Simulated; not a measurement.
## Molecular dynamics of SiH₆SO₂ (part 1 of 4)

The run: molecular dynamics of SiH₆SO₂. Method and program: UKS PBE0-D4/def2-SVP.

It belongs to a series of runs on one base structure; here: dynamics from the highest image of the converged band.

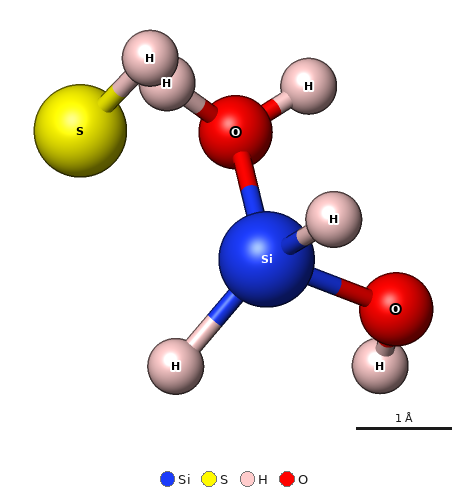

The starting structure (ball-and-stick view, seen at a tilt). Bond lengths as drawn: H–O 0.96 to 1.06 Å, H–S 1.35 Å, H–Si 1.48 to 1.49 Å and O–Si 1.69 to 1.87 Å.

## Input file
```yaml
crystal:
  periodic: [false, false, false]
  atoms:
    - { symbol: Si, position_ang: [-0.070382, -0.467603, -0.491615] }
    - { symbol: S, position_ang: [1.050794, -0.882537, 1.74185] }
    - { symbol: H, position_ang: [1.296708, -0.418273, -1.05872] }
    - { symbol: H, position_ang: [-0.882023, -1.678508, -0.208281] }
    - { symbol: O, position_ang: [-0.864307, 0.24373, -1.805117] }
    - { symbol: H, position_ang: [0.09215, 0.688061, 1.422267] }
    - { symbol: O, position_ang: [-0.55749, 0.953949, 0.626139] }
    - { symbol: H, position_ang: [2.249477, -0.379279, 1.374707] }
    - { symbol: H, position_ang: [-1.813251, 0.093718, -1.852768] }
    - { symbol: H, position_ang: [-0.501876, 1.846644, 0.251637] }
magnetization:
  spin_polarized: true
basis:
  gaussian: { orbitals: def2-SVP }
hamiltonian:
  xc: pbe0
  dispersion: d4
md:
  timestep: 0.5
  n_steps: 200
  ensemble: nve
  temperature: 100.0
  initial_velocities: maxwell_boltzmann
  seed: 3462
```

Run as:
```bash
dft run input.yaml --threads 2 --pin off --max-ram 3072MiB --backend cpu --events-out ev --progress --plain --runs-dir out
```

## The program's output
```
Engine: dft, x86_64-unknown-linux-gnu
Functional definition: PBE0
  parameter a = 0.25
  parameter kappa = 0.804
  parameter beta = 0.06672455060314922
  exchange = (1 - a)*pbe_x(kappa = kappa, mu = beta*pi^2/3) + a*exact_x
  correlation = pbe_c(beta = beta)
956 factors; integrals over basis functions are off by at most 5.1e-4 eV
mean field evaluation 1: about -22879.5178 eV, gradient 4.0e1 eV
mean field evaluation 2: about -22872.8766 eV, gradient 5.9e1 eV
mean field evaluation 4: about -22885.1017 eV, gradient 2.0e0 eV
mean field evaluation 8: about -22885.1156 eV, gradient 3.1e-2 eV
mean field -22885.11561669 eV, -841.0124868249 hartree, gradient 7.7e-6 eV, S^2 0.000000; 0 other end points of the search recorded, 0 dependent functions left out
the calculation of the forces begins
reference -22885.11564026 eV, -841.0124876911 hartree; 26, 26 occupied and 68, 68 virtual orbitals, 956 factors
md step     0: t =     0.00 fs  T =   100.0 K  F+E_penalty+E_count = -22885.28484279 eV  E_kin = 0.103408 eV  conserved = -22885.18143479 eV  (27 SCF iters)
these checks for a lower state are left out or cut short: starts, cluster_reference, orbital_swaps, neighbouring_geometries, increment
956 factors; integrals over basis functions are off by at most 4.9e-4 eV
mean field evaluation 16: about -22885.1136 eV, gradient 4.8e-1 eV
mean field -22885.11311871 eV, -841.0123950260 hartree, gradient 4.3e-5 eV, S^2 0.000000; 0 other end points of the search recorded, 0 dependent functions left out
the calculation of the forces begins
reference -22885.11314228 eV, -841.0123958919 hartree; 26, 26 occupied and 68, 68 virtual orbitals, 956 factors
md step     1: t =     0.50 fs  T =    97.6 K  F+E_penalty+E_count = -22885.28231733 eV  E_kin = 0.100931 eV  conserved = -22885.18138634 eV  (26 SCF iters)
[... from here on the SCF iterations and repeated set-up lines of each step are left out, up to the last step ...]
md step     2: t =     1.00 fs  T =    91.2 K  F+E_penalty+E_count = -22885.27555853 eV  E_kin = 0.094305 eV  conserved = -22885.18125308 eV  (26 SCF iters)
md step     3: t =     1.50 fs  T =    82.7 K  F+E_penalty+E_count = -22885.26664904 eV  E_kin = 0.085554 eV  conserved = -22885.18109535 eV  (26 SCF iters)
md step     4: t =     2.00 fs  T =    74.5 K  F+E_penalty+E_count = -22885.25804906 eV  E_kin = 0.077066 eV  conserved = -22885.18098329 eV  (24 SCF iters)
md step     5: t =     2.50 fs  T =    68.2 K  F+E_penalty+E_count = -22885.25150747 eV  E_kin = 0.070546 eV  conserved = -22885.18096107 eV  (24 SCF iters)
md step     6: t =     3.00 fs  T =    64.2 K  F+E_penalty+E_count = -22885.24738529 eV  E_kin = 0.066362 eV  conserved = -22885.18102297 eV  (23 SCF iters)
md step     7: t =     3.50 fs  T =    61.5 K  F+E_penalty+E_count = -22885.24473766 eV  E_kin = 0.063616 eV  conserved = -22885.18112160 eV  (24 SCF iters)
md step     8: t =     4.00 fs  T =    58.8 K  F+E_penalty+E_count = -22885.24203845 eV  E_kin = 0.060841 eV  conserved = -22885.18119788 eV  (27 SCF iters)
md step     9: t =     4.50 fs  T =    55.0 K  F+E_penalty+E_count = -22885.23809584 eV  E_kin = 0.056884 eV  conserved = -22885.18121165 eV  (26 SCF iters)
md step    10: t =     5.00 fs  T =    49.8 K  F+E_penalty+E_count = -22885.23268383 eV  E_kin = 0.051527 eV  conserved = -22885.18115726 eV  (27 SCF iters)
md step    11: t =     5.50 fs  T =    44.1 K  F+E_penalty+E_count = -22885.22663204 eV  E_kin = 0.045568 eV  conserved = -22885.18106384 eV  (25 SCF iters)
md step    12: t =     6.00 fs  T =    39.1 K  F+E_penalty+E_count = -22885.22137567 eV  E_kin = 0.040395 eV  conserved = -22885.18098025 eV  (24 SCF iters)
md step    13: t =     6.50 fs  T =    36.0 K  F+E_penalty+E_count = -22885.21819432 eV  E_kin = 0.037242 eV  conserved = -22885.18095199 eV  (25 SCF iters)
md step    14: t =     7.00 fs  T =    35.3 K  F+E_penalty+E_count = -22885.21750968 eV  E_kin = 0.036513 eV  conserved = -22885.18099687 eV  (25 SCF iters)
md step    15: t =     7.50 fs  T =    36.3 K  F+E_penalty+E_count = -22885.21861862 eV  E_kin = 0.037526 eV  conserved = -22885.18109293 eV  (25 SCF iters)
md step    16: t =     8.00 fs  T =    37.6 K  F+E_penalty+E_count = -22885.22003888 eV  E_kin = 0.038851 eV  conserved = -22885.18118819 eV  (24 SCF iters)
md step    17: t =     8.50 fs  T =    37.8 K  F+E_penalty+E_count = -22885.22031159 eV  E_kin = 0.039083 eV  conserved = -22885.18122841 eV  (23 SCF iters)
md step    18: t =     9.00 fs  T =    36.4 K  F+E_penalty+E_count = -22885.21883509 eV  E_kin = 0.037648 eV  conserved = -22885.18118722 eV  (26 SCF iters)
md step    19: t =     9.50 fs  T =    34.0 K  F+E_penalty+E_count = -22885.21626572 eV  E_kin = 0.035183 eV  conserved = -22885.18108272 eV  (24 SCF iters)
md step    20: t =    10.00 fs  T =    32.2 K  F+E_penalty+E_count = -22885.21423214 eV  E_kin = 0.033261 eV  conserved = -22885.18097129 eV  (24 SCF iters)
md step    21: t =    10.50 fs  T =    32.4 K  F+E_penalty+E_count = -22885.21447034 eV  E_kin = 0.033555 eV  conserved = -22885.18091582 eV  (28 SCF iters)
md step    22: t =    11.00 fs  T =    35.7 K  F+E_penalty+E_count = -22885.21784247 eV  E_kin = 0.036890 eV  conserved = -22885.18095237 eV  (24 SCF iters)
md step    23: t =    11.50 fs  T =    41.3 K  F+E_penalty+E_count = -22885.22378739 eV  E_kin = 0.042720 eV  conserved = -22885.18106769 eV  (24 SCF iters)
md step    24: t =    12.00 fs  T =    47.7 K  F+E_penalty+E_count = -22885.23051878 eV  E_kin = 0.049310 eV  conserved = -22885.18120880 eV  (26 SCF iters)
md step    25: t =    12.50 fs  T =    52.7 K  F+E_penalty+E_count = -22885.23583128 eV  E_kin = 0.054516 eV  conserved = -22885.18131552 eV  (25 SCF iters)
md step    26: t =    13.00 fs  T =    54.8 K  F+E_penalty+E_count = -22885.23805222 eV  E_kin = 0.056706 eV  conserved = -22885.18134592 eV  (26 SCF iters)
md step    27: t =    13.50 fs  T =    53.6 K  F+E_penalty+E_count = -22885.23669882 eV  E_kin = 0.055406 eV  conserved = -22885.18129300 eV  (25 SCF iters)
md step    28: t =    14.00 fs  T =    49.7 K  F+E_penalty+E_count = -22885.23259514 eV  E_kin = 0.051412 eV  conserved = -22885.18118348 eV  (27 SCF iters)
md step    29: t =    14.50 fs  T =    44.9 K  F+E_penalty+E_count = -22885.22745187 eV  E_kin = 0.046385 eV  conserved = -22885.18106680 eV  (27 SCF iters)
md step    30: t =    15.00 fs  T =    40.7 K  F+E_penalty+E_count = -22885.22309062 eV  E_kin = 0.042096 eV  conserved = -22885.18099499 eV  (24 SCF iters)
md step    31: t =    15.50 fs  T =    38.3 K  F+E_penalty+E_count = -22885.22063655 eV  E_kin = 0.039639 eV  conserved = -22885.18099772 eV  (24 SCF iters)
md step    32: t =    16.00 fs  T =    37.7 K  F+E_penalty+E_count = -22885.22006173 eV  E_kin = 0.038996 eV  conserved = -22885.18106566 eV  (25 SCF iters)
md step    33: t =    16.50 fs  T =    37.9 K  F+E_penalty+E_count = -22885.22033471 eV  E_kin = 0.039182 eV  conserved = -22885.18115318 eV  (25 SCF iters)
md step    34: t =    17.00 fs  T =    37.6 K  F+E_penalty+E_count = -22885.22012521 eV  E_kin = 0.038923 eV  conserved = -22885.18120256 eV  (25 SCF iters)
md step    35: t =    17.50 fs  T =    36.3 K  F+E_penalty+E_count = -22885.21868682 eV  E_kin = 0.037509 eV  conserved = -22885.18117797 eV  (25 SCF iters)
md step    36: t =    18.00 fs  T =    34.2 K  F+E_penalty+E_count = -22885.21640781 eV  E_kin = 0.035321 eV  conserved = -22885.18108682 eV  (25 SCF iters)
md step    37: t =    18.50 fs  T =    32.6 K  F+E_penalty+E_count = -22885.21469198 eV  E_kin = 0.033714 eV  conserved = -22885.18097823 eV  (25 SCF iters)
md step    38: t =    19.00 fs  T =    33.2 K  F+E_penalty+E_count = -22885.21520568 eV  E_kin = 0.034291 eV  conserved = -22885.18091460 eV  (24 SCF iters)
md step    39: t =    19.50 fs  T =    36.7 K  F+E_penalty+E_count = -22885.21892188 eV  E_kin = 0.037987 eV  conserved = -22885.18093457 eV  (24 SCF iters)
md step    40: t =    20.00 fs  T =    43.0 K  F+E_penalty+E_count = -22885.22552787 eV  E_kin = 0.044497 eV  conserved = -22885.18103053 eV  (24 SCF iters)
md step    41: t =    20.50 fs  T =    50.6 K  F+E_penalty+E_count = -22885.23353088 eV  E_kin = 0.052374 eV  conserved = -22885.18115717 eV  (25 SCF iters)
md step    42: t =    21.00 fs  T =    57.7 K  F+E_penalty+E_count = -22885.24094666 eV  E_kin = 0.059687 eV  conserved = -22885.18125984 eV  (26 SCF iters)
md step    43: t =    21.50 fs  T =    62.7 K  F+E_penalty+E_count = -22885.24614864 eV  E_kin = 0.064848 eV  conserved = -22885.18130077 eV  (26 SCF iters)
md step    44: t =    22.00 fs  T =    65.0 K  F+E_penalty+E_count = -22885.24846590 eV  E_kin = 0.067194 eV  conserved = -22885.18127152 eV  (27 SCF iters)
md step    45: t =    22.50 fs  T =    64.9 K  F+E_penalty+E_count = -22885.24832593 eV  E_kin = 0.067134 eV  conserved = -22885.18119175 eV  (26 SCF iters)
md step    46: t =    23.00 fs  T =    63.7 K  F+E_penalty+E_count = -22885.24694695 eV  E_kin = 0.065846 eV  conserved = -22885.18110111 eV  (25 SCF iters)
md step    47: t =    23.50 fs  T =    62.5 K  F+E_penalty+E_count = -22885.24571390 eV  E_kin = 0.064669 eV  conserved = -22885.18104458 eV  (26 SCF iters)
md step    48: t =    24.00 fs  T =    62.3 K  F+E_penalty+E_count = -22885.24547818 eV  E_kin = 0.064426 eV  conserved = -22885.18105244 eV  (26 SCF iters)
md step    49: t =    24.50 fs  T =    62.8 K  F+E_penalty+E_count = -22885.24610094 eV  E_kin = 0.064979 eV  conserved = -22885.18112198 eV  (26 SCF iters)
md step    50: t =    25.00 fs  T =    63.1 K  F+E_penalty+E_count = -22885.24651394 eV  E_kin = 0.065302 eV  conserved = -22885.18121225 eV  (25 SCF iters)
md step    51: t =    25.50 fs  T =    62.0 K  F+E_penalty+E_count = -22885.24534016 eV  E_kin = 0.064073 eV  conserved = -22885.18126722 eV  (25 SCF iters)
md step    52: t =    26.00 fs  T =    58.5 K  F+E_penalty+E_count = -22885.24175667 eV  E_kin = 0.060510 eV  conserved = -22885.18124693 eV  (26 SCF iters)
md step    53: t =    26.50 fs  T =    53.1 K  F+E_penalty+E_count = -22885.23609900 eV  E_kin = 0.054945 eV  conserved = -22885.18115352 eV  (26 SCF iters)
md step    54: t =    27.00 fs  T =    47.2 K  F+E_penalty+E_count = -22885.22981057 eV  E_kin = 0.048775 eV  conserved = -22885.18103534 eV  (27 SCF iters)
md step    55: t =    27.50 fs  T =    42.3 K  F+E_penalty+E_count = -22885.22471541 eV  E_kin = 0.043760 eV  conserved = -22885.18095537 eV  (24 SCF iters)
md step    56: t =    28.00 fs  T =    39.7 K  F+E_penalty+E_count = -22885.22204840 eV  E_kin = 0.041093 eV  conserved = -22885.18095500 eV  (24 SCF iters)
md step    57: t =    28.50 fs  T =    39.4 K  F+E_penalty+E_count = -22885.22182336 eV  E_kin = 0.040794 eV  conserved = -22885.18102915 eV  (25 SCF iters)
md step    58: t =    29.00 fs  T =    40.4 K  F+E_penalty+E_count = -22885.22289989 eV  E_kin = 0.041766 eV  conserved = -22885.18113419 eV  (24 SCF iters)
md step    59: t =    29.50 fs  T =    41.0 K  F+E_penalty+E_count = -22885.22364313 eV  E_kin = 0.042427 eV  conserved = -22885.18121645 eV  (27 SCF iters)
md step    60: t =    30.00 fs  T =    40.1 K  F+E_penalty+E_count = -22885.22275547 eV  E_kin = 0.041516 eV  conserved = -22885.18123903 eV  (27 SCF iters)
md step    61: t =    30.50 fs  T =    37.4 K  F+E_penalty+E_count = -22885.21986914 eV  E_kin = 0.038677 eV  conserved = -22885.18119230 eV  (27 SCF iters)
md step    62: t =    31.00 fs  T =    33.5 K  F+E_penalty+E_count = -22885.21570685 eV  E_kin = 0.034613 eV  conserved = -22885.18109387 eV  (25 SCF iters)
md step    63: t =    31.50 fs  T =    29.8 K  F+E_penalty+E_count = -22885.21180669 eV  E_kin = 0.030825 eV  conserved = -22885.18098154 eV  (23 SCF iters)
md step    64: t =    32.00 fs  T =    28.1 K  F+E_penalty+E_count = -22885.20991932 eV  E_kin = 0.029017 eV  conserved = -22885.18090245 eV  (25 SCF iters)
md step    65: t =    32.50 fs  T =    29.4 K  F+E_penalty+E_count = -22885.21126804 eV  E_kin = 0.030373 eV  conserved = -22885.18089471 eV  (25 SCF iters)
md step    66: t =    33.00 fs  T =    33.8 K  F+E_penalty+E_count = -22885.21596526 eV  E_kin = 0.034999 eV  conserved = -22885.18096633 eV  (29 SCF iters)
md step    67: t =    33.50 fs  T =    40.4 K  F+E_penalty+E_count = -22885.22290291 eV  E_kin = 0.041817 eV  conserved = -22885.18108551 eV  (25 SCF iters)
md step    68: t =    34.00 fs  T =    47.4 K  F+E_penalty+E_count = -22885.23025064 eV  E_kin = 0.049057 eV  conserved = -22885.18119387 eV  (25 SCF iters)
md step    69: t =    34.50 fs  T =    53.3 K  F+E_penalty+E_count = -22885.23634650 eV  E_kin = 0.055106 eV  conserved = -22885.18124009 eV  (23 SCF iters)
md step    70: t =    35.00 fs  T =    57.3 K  F+E_penalty+E_count = -22885.24047566 eV  E_kin = 0.059264 eV  conserved = -22885.18121116 eV  (24 SCF iters)
md step    71: t =    35.50 fs  T =    59.9 K  F+E_penalty+E_count = -22885.24306532 eV  E_kin = 0.061925 eV  conserved = -22885.18113996 eV  (24 SCF iters)
md step    72: t =    36.00 fs  T =    62.0 K  F+E_penalty+E_count = -22885.24519061 eV  E_kin = 0.064110 eV  conserved = -22885.18108078 eV  (23 SCF iters)
md step    73: t =    36.50 fs  T =    64.5 K  F+E_penalty+E_count = -22885.24775283 eV  E_kin = 0.066681 eV  conserved = -22885.18107196 eV  (24 SCF iters)
md step    74: t =    37.00 fs  T =    67.5 K  F+E_penalty+E_count = -22885.25089167 eV  E_kin = 0.069778 eV  conserved = -22885.18111335 eV  (25 SCF iters)
md step    75: t =    37.50 fs  T =    70.4 K  F+E_penalty+E_count = -22885.25397392 eV  E_kin = 0.072801 eV  conserved = -22885.18117335 eV  (25 SCF iters)
md step    76: t =    38.00 fs  T =    72.4 K  F+E_penalty+E_count = -22885.25606402 eV  E_kin = 0.074849 eV  conserved = -22885.18121481 eV  (27 SCF iters)
md step    77: t =    38.50 fs  T =    72.8 K  F+E_penalty+E_count = -22885.25650095 eV  E_kin = 0.075285 eV  conserved = -22885.18121573 eV  (26 SCF iters)
md step    78: t =    39.00 fs  T =    71.6 K  F+E_penalty+E_count = -22885.25525576 eV  E_kin = 0.074081 eV  conserved = -22885.18117467 eV  (26 SCF iters)
md step    79: t =    39.50 fs  T =    69.5 K  F+E_penalty+E_count = -22885.25296552 eV  E_kin = 0.071858 eV  conserved = -22885.18110750 eV  (25 SCF iters)
md step    80: t =    40.00 fs  T =    67.4 K  F+E_penalty+E_count = -22885.25069334 eV  E_kin = 0.069655 eV  conserved = -22885.18103874 eV  (27 SCF iters)
md step    81: t =    40.50 fs  T =    66.3 K  F+E_penalty+E_count = -22885.24951795 eV  E_kin = 0.068519 eV  conserved = -22885.18099905 eV  (26 SCF iters)
md step    82: t =    41.00 fs  T =    66.8 K  F+E_penalty+E_count = -22885.25004732 eV  E_kin = 0.069032 eV  conserved = -22885.18101506 eV  (24 SCF iters)
md step    83: t =    41.50 fs  T =    68.6 K  F+E_penalty+E_count = -22885.25202544 eV  E_kin = 0.070934 eV  conserved = -22885.18109099 eV  (27 SCF iters)
md step    84: t =    42.00 fs  T =    70.7 K  F+E_penalty+E_count = -22885.25427710 eV  E_kin = 0.073077 eV  conserved = -22885.18119971 eV  (26 SCF iters)
md step    85: t =    42.50 fs  T =    71.4 K  F+E_penalty+E_count = -22885.25513926 eV  E_kin = 0.073850 eV  conserved = -22885.18128917 eV  (26 SCF iters)
md step    86: t =    43.00 fs  T =    69.6 K  F+E_penalty+E_count = -22885.25326054 eV  E_kin = 0.071950 eV  conserved = -22885.18131023 eV  (25 SCF iters)
md step    87: t =    43.50 fs  T =    64.9 K  F+E_penalty+E_count = -22885.24834159 eV  E_kin = 0.067093 eV  conserved = -22885.18124883 eV  (26 SCF iters)
md step    88: t =    44.00 fs  T =    58.2 K  F+E_penalty+E_count = -22885.24134125 eV  E_kin = 0.060204 eV  conserved = -22885.18113680 eV  (26 SCF iters)
md step    89: t =    44.50 fs  T =    51.2 K  F+E_penalty+E_count = -22885.23399262 eV  E_kin = 0.052962 eV  conserved = -22885.18103093 eV  (24 SCF iters)
md step    90: t =    45.00 fs  T =    45.4 K  F+E_penalty+E_count = -22885.22794148 eV  E_kin = 0.046965 eV  conserved = -22885.18097631 eV  (28 SCF iters)
md step    91: t =    45.50 fs  T =    41.7 K  F+E_penalty+E_count = -22885.22405530 eV  E_kin = 0.043073 eV  conserved = -22885.18098200 eV  (24 SCF iters)
md step    92: t =    46.00 fs  T =    39.9 K  F+E_penalty+E_count = -22885.22226696 eV  E_kin = 0.041241 eV  conserved = -22885.18102585 eV  (24 SCF iters)
md step    93: t =    46.50 fs  T =    39.5 K  F+E_penalty+E_count = -22885.22189839 eV  E_kin = 0.040822 eV  conserved = -22885.18107669 eV  (25 SCF iters)
md step    94: t =    47.00 fs  T =    39.7 K  F+E_penalty+E_count = -22885.22214198 eV  E_kin = 0.041029 eV  conserved = -22885.18111270 eV  (25 SCF iters)
md step    95: t =    47.50 fs  T =    39.9 K  F+E_penalty+E_count = -22885.22241622 eV  E_kin = 0.041291 eV  conserved = -22885.18112550 eV  (25 SCF iters)
md step    96: t =    48.00 fs  T =    40.0 K  F+E_penalty+E_count = -22885.22251097 eV  E_kin = 0.041394 eV  conserved = -22885.18111676 eV  (24 SCF iters)
md step    97: t =    48.50 fs  T =    40.1 K  F+E_penalty+E_count = -22885.22256394 eV  E_kin = 0.041469 eV  conserved = -22885.18109514 eV  (24 SCF iters)
md step    98: t =    49.00 fs  T =    40.5 K  F+E_penalty+E_count = -22885.22291361 eV  E_kin = 0.041837 eV  conserved = -22885.18107612 eV  (24 SCF iters)
md step    99: t =    49.50 fs  T =    41.4 K  F+E_penalty+E_count = -22885.22384530 eV  E_kin = 0.042767 eV  conserved = -22885.18107866 eV  (25 SCF iters)
md step   100: t =    50.00 fs  T =    42.7 K  F+E_penalty+E_count = -22885.22529950 eV  E_kin = 0.044186 eV  conserved = -22885.18111372 eV  (24 SCF iters)
md step   101: t =    50.50 fs  T =    44.0 K  F+E_penalty+E_count = -22885.22671984 eV  E_kin = 0.045549 eV  conserved = -22885.18117059 eV  (25 SCF iters)
md step   102: t =    51.00 fs  T =    44.5 K  F+E_penalty+E_count = -22885.22723188 eV  E_kin = 0.046016 eV  conserved = -22885.18121630 eV  (26 SCF iters)
md step   103: t =    51.50 fs  T =    43.5 K  F+E_penalty+E_count = -22885.22614741 eV  E_kin = 0.044932 eV  conserved = -22885.18121522 eV  (26 SCF iters)
md step   104: t =    52.00 fs  T =    40.9 K  F+E_penalty+E_count = -22885.22349507 eV  E_kin = 0.042338 eV  conserved = -22885.18115742 eV  (26 SCF iters)
md step   105: t =    52.50 fs  T =    37.8 K  F+E_penalty+E_count = -22885.22016282 eV  E_kin = 0.039093 eV  conserved = -22885.18107005 eV  (27 SCF iters)
md step   106: t =    53.00 fs  T =    35.3 K  F+E_penalty+E_count = -22885.21748397 eV  E_kin = 0.036483 eV  conserved = -22885.18100070 eV  (25 SCF iters)
md step   107: t =    53.50 fs  T =    34.4 K  F+E_penalty+E_count = -22885.21652164 eV  E_kin = 0.035538 eV  conserved = -22885.18098375 eV  (24 SCF iters)
```

Timing: the PBE0-D4/def2-SVP dynamics run behind this (10 atoms in its input) took 6.9 min (wall time) on 2 threads of Intel Xeon Platinum 8488C (Sapphire Rapids), with a peak memory of 0.28 GiB. The host was shared, and the program was a development build.
